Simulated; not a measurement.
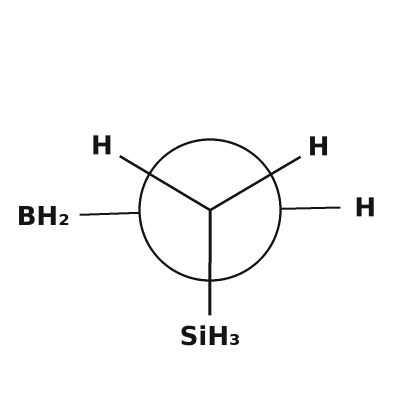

A Newman projection along the C–Al bond, carbon in front; angles are drawn as computed, but eclipsed bonds slightly apart. Computed geometry: PBE0-D4/def2-TZVP optimisation.

Which molecule is it?

Answer. CH8AlBSi, [BH2][AlH][CH2][SiH3]

What is the torsion angle from the front SiH3 to the back BH2? The sign is positive where the front bond must turn clockwise to cover the back bond.

Answer. 88°, about perpendicular.

Time and hardware: the PBE0-D4/def2-TZVP relaxation behind this (12 atoms in its input) needed 26 s (wall time) on 2 threads of Arm Neoverse V2. The host was shared, so the time is rough. The program was a development build.
